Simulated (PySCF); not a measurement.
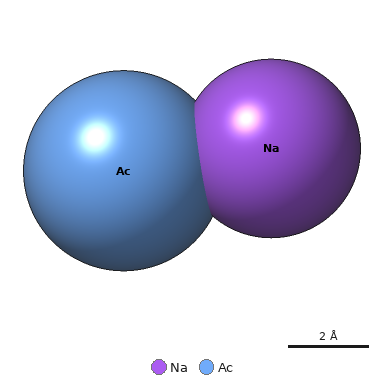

A diatomic species, drawn at its SCS-MP2/ANO-RCC-VDZP bond length. Charge 0, singlet. Program: PySCF 2.14.0; spin-free X2C-1e, Gaussian nucleus.

Give the equilibrium distance, the harmonic wavenumber and the dissociation energy to ground-configuration atoms with BP86/ANO-RCC-VDZP; CCSD(T)/ANO-RCC-VDZP; HF/ANO-RCC-VDZP; LC-wPBE/ANO-RCC-VDZP; MP2/ANO-RCC-VDZP; PBE/ANO-RCC-VDZP; PBE0/ANO-RCC-VDZP; SCS-MP2/ANO-RCC-VDZP; r2SCAN/ANO-RCC-VDZP.

The species is AcNa.

```json
{"level": "BP86/ANO-RCC-VDZP", "r_e (Å)": "3.804", "ω_e (cm⁻¹)": "114", "D_e (eV)": "0.54"}
{"level": "CCSD(T)/ANO-RCC-VDZP", "r_e (Å)": "3.811", "ω_e (cm⁻¹)": "119", "D_e (eV)": "0.56"}
{"level": "HF/ANO-RCC-VDZP", "r_e (Å)": "3.934", "ω_e (cm⁻¹)": "126", "D_e (eV)": "−0.33"}
{"level": "LC-wPBE/ANO-RCC-VDZP", "r_e (Å)": "3.755", "ω_e (cm⁻¹)": "136", "D_e (eV)": "0.29"}
{"level": "MP2/ANO-RCC-VDZP", "r_e (Å)": "3.728", "ω_e (cm⁻¹)": "138", "D_e (eV)": "0.32"}
{"level": "PBE/ANO-RCC-VDZP", "r_e (Å)": "3.793", "ω_e (cm⁻¹)": "116", "D_e (eV)": "0.58"}
{"level": "PBE0/ANO-RCC-VDZP", "r_e (Å)": "3.771", "ω_e (cm⁻¹)": "124", "D_e (eV)": "0.46"}
{"level": "SCS-MP2/ANO-RCC-VDZP", "r_e (Å)": "3.752", "ω_e (cm⁻¹)": "136", "D_e (eV)": "0.39"}
{"level": "r2SCAN/ANO-RCC-VDZP", "r_e (Å)": "3.789", "ω_e (cm⁻¹)": "121", "D_e (eV)": "0.42"}
```

The determinant isn't a pure spin state (⟨S²⟩ up to 0.80).
